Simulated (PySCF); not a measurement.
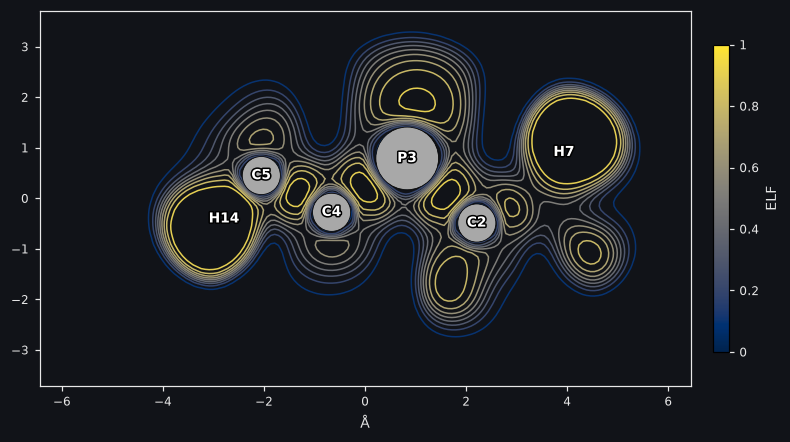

Figure 1: C₄H₁₁P (diethylphosphine). ELF on the plane of atoms P3, C4 and C5. Grey discs cover the atomic cores.

Geometry: GFN2-xTB, normal-mode sample at 300 K.

Theory: PySCF, PBE0/pcSseg-1, SCF density, gas phase, non-relativistic.

```xyz
16

C    -2.7683    0.0473   -0.1556
C    -1.3919   -0.2058   -0.7217
P    -0.0329    0.8472    0.0436
C     1.4287   -0.2528   -0.1281
C     2.7813    0.2627    0.4801
H    -3.4581   -0.7012   -0.5879
H    -3.1168    1.1545   -0.3332
H    -2.7531   -0.2291    0.9968
H    -1.4109   -0.0491   -1.8482
H    -1.1396   -1.3298   -0.5346
H    -0.1791    0.5769    1.3630
H     1.4728   -0.4150   -1.2419
H     1.2156   -1.2092    0.3809
H     3.4626   -0.6294    0.3524
H     3.2538    1.1749   -0.1295
H     2.5069    0.6745    1.5422
```

> What do the fields say about this system?

- The plane passes through C, P and H nuclei.
- C–P (1.84 Å): the ELF peaks at about 0.95 between the atoms; a shared electron pair.
- C–H (1.13 Å): the ELF climbs to about 1 towards the hydrogen, as it does in any bond to H; a covalent bond by its length.
- C–C (1.57 Å): the ELF peaks at about 0.95 between the atoms, as expected for localised, covalent bonding.
- C–P (1.88 Å): the ELF peaks at about 0.95 between the atoms: a covalent bond.
- The ELF also peaks beside P3, away from the bonds: lone-pair regions.

The PBE0/pcSseg-1 NMR shielding run behind this (16 atoms in its input) took 19 s (wall time) on one thread of Arm Neoverse V2, with a peak memory of 0.7 GiB. The host was shared with other jobs.
